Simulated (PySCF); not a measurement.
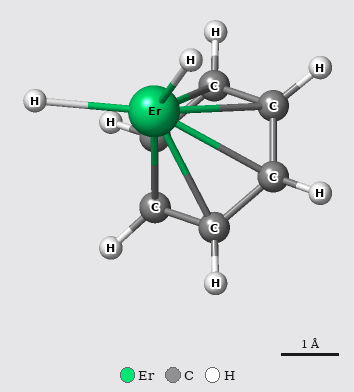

C$_{6}$H$_{8}$Er (charge +1), before the relaxation. A ball-and-stick model, seen at a tilt.

Method: PySCF, RKS B3LYP, Er lcecp-1-SVP with ECP57, C def2-SVP, H def2-SVP; non-relativistic Hamiltonian with scalar-relativistic core potentials; density fitting.

Input
```
mol = gto.M(atom='''
Er     0.00000     0.00000    -0.66068
C      1.22110     0.70500     1.45502
C      0.00000     1.41000     1.45502
C     -1.22110     0.70500     1.45502
C     -1.22110    -0.70500     1.45502
C      0.00000    -1.41000     1.45502
C      1.22110    -0.70500     1.45502
H      2.16510     1.25000     1.50502
H      0.00000     2.50000     1.50502
H     -2.16510     1.25000     1.50502
H     -2.16510    -1.25000     1.50502
H      0.00000    -2.50000     1.50502
H      2.16510    -1.25000     1.50502
H      1.61260     0.00000    -2.10148
H     -1.61260     0.00000    -2.10148''',
    basis={'Er': 'lcecp-1-SVP', 'C': 'def2-SVP', 'H': 'def2-SVP'},
    ecp={'Er': 'lcecp-1-SVP'},
    charge=1, spin=0)
mf = dft.RKS(mol, xc='B3LYP')
mf.grids.atom_grid = (50, 194)  # f atoms: at least (60, 302), unpruned
mf = mf.density_fit()  # Er AutoAux, C def2-universal-JKFIT, H def2-universal-JKFIT
mf.conv_tol = 1e-08; mf.max_cycle = 55
mf.kernel(dm0)
# quasi-Newton relaxation in Cartesian coordinates to a largest gradient under 0.00045 Eh/bohr, steps kept in the point group
```

Command:
```bash
OMP_NUM_THREADS=4 python run.py
```

**Predict the outcome.**

The atom that moves furthest after the best rigid fit is Er1 (0.43 Å). Largest moves by element: Er 0.43 Å, C 0.06 Å, H 0.04 Å. Near-neighbour distances that change, for instance: Er1–C2 2.542 → 2.955 Å, Er1–H14 2.162 → 1.941 Å. Bond angles that change, for instance: Er1–C4–H10 126.3° → 119.2°, Er1–C3–H9 126.3° → 119.7°, Er1–C4–C3 73.9° → 76.0°. After 10 geometry steps the energy has fallen by 1.465 eV. Largest force component: 7.3 eV/Å at the start, 0.0052 eV/Å at the end.

Final geometry:

```xyz
15

Er    0.0000    0.0000   -1.0866
C     1.2205    0.7034    1.5105
C     0.0000    1.4060    1.5071
C    -1.2205    0.7034    1.5105
C    -1.2205   -0.7034    1.5105
C     0.0000   -1.4059    1.5071
C     1.2205   -0.7034    1.5105
H     2.1679    1.2486    1.5244
H     0.0000    2.4996    1.5300
H    -2.1679    1.2486    1.5244
H    -2.1679   -1.2486    1.5244
H     0.0000   -2.4996    1.5300
H     2.1679   -1.2486    1.5244
H     1.6458    0.0000   -2.1153
H    -1.6458    0.0000   -2.1153
```

The end point in the same view:

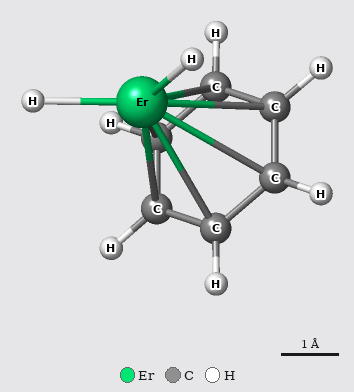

Run time: the PySCF run behind this (15 atoms in its input) took 70 s (wall time) on 4 threads of Arm Neoverse V1. The host was shared, so the time is rough.
